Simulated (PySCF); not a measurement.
C4H9FO2Si (SMILES CC(C)OC(=O)[SiH2]F)

The calculation's input:

```
{"job": {"kind": "uv", "xc": "CAM-B3LYP", "basis": "def2-SVPD", "nstates": 8, "ntriplets": 3}, "charge": 0, "multiplicity": 1}
C     -1.967048     0.278159    -0.948348
C     -1.011071    -0.280068     0.094530
C     -1.261674     0.304606     1.479559
O      0.324502     0.055034    -0.332533
C      1.333716    -0.713299     0.063767
O      1.210573    -1.699122     0.750328
Si     2.969722    -0.019790    -0.659552
F      2.919772     1.568440    -0.409496
H     -1.867017     1.359411    -0.995882
H     -1.741707    -0.136193    -1.927633
H     -2.990120     0.026274    -0.683685
H     -1.077542    -1.375320     0.138800
H     -1.133971     1.384610     1.453725
H     -2.273349     0.070918     1.798736
H     -0.561351    -0.117969     2.196408
H      2.999348    -0.182098    -2.103962
H      4.120220    -0.511563     0.075328
```

Run with:

```sh
OMP_NUM_THREADS=1 python probes_run.py task.json out
```

Geometry: GFN2-xTB.

The calculation used CAM-B3LYP/def2-SVPD, SCF density, gas phase (PySCF).

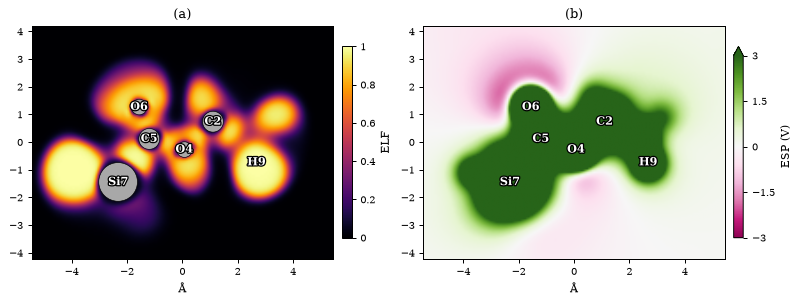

Figure 1. (a) ELF; (b) molecular electrostatic potential on the plane of atoms C2, O4 and C5. Grey discs cover the atomic cores in the ELF map.

### Read the bonding off the picture.

The section cuts through C, O, Si and H sites.
C–O (1.21 Å): the ELF peaks at about 0.85 between the atoms: a multiple bond.
C–Si (1.92 Å): the ELF peaks at about 1 between the atoms; localised, covalent bonding.
C–O (1.33 Å): the ELF peaks at about 0.90 between the atoms: a polar covalent bond.
The ELF also peaks beside O4 and O6, away from the bonds: lone-pair regions.
In this plane, outside the dense part of the molecule, the potential is most negative (−1.9 V) near O6.

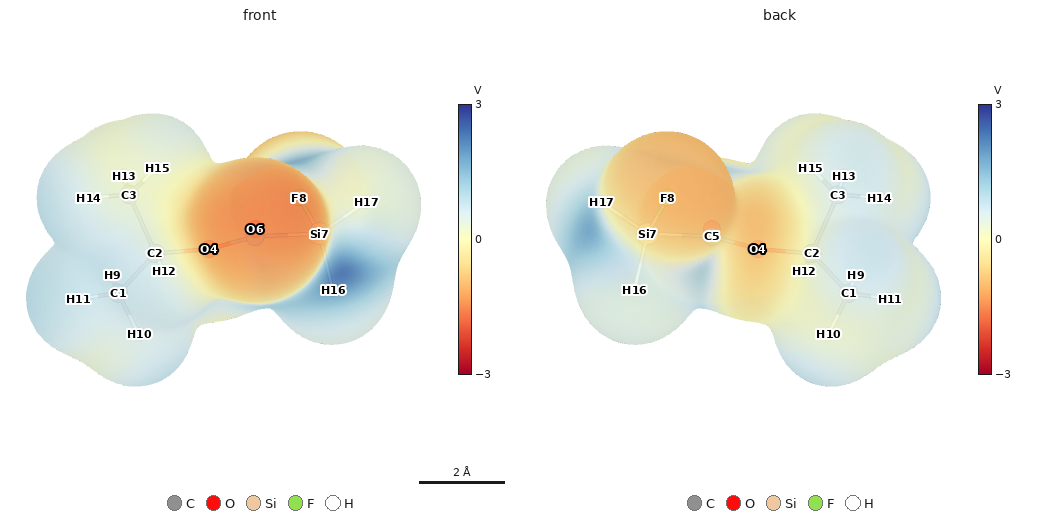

Figure 2. The molecular electrostatic potential painted on the density surface at 0.002 e/bohr³, seen from the front and from behind; red is negative and blue positive.

### Describe the electrostatic potential map.

The most negative region (about −1.5 V) lies over O6, the most positive (about +2.1 V) over Si7. O6 is a likely acceptor of a hydrogen bond.

### How polar is the molecule by this calculation?

Its dipole moment is 1.63 D.

Timing: the TDDFT CAM-B3LYP/def2-SVPD run behind this (17 atoms in its input) took 3.3 min of wall time on one thread of Intel Xeon at 2.5 GHz, with a peak memory of 1.1 GiB. The host was shared with other jobs, which can slow a run.
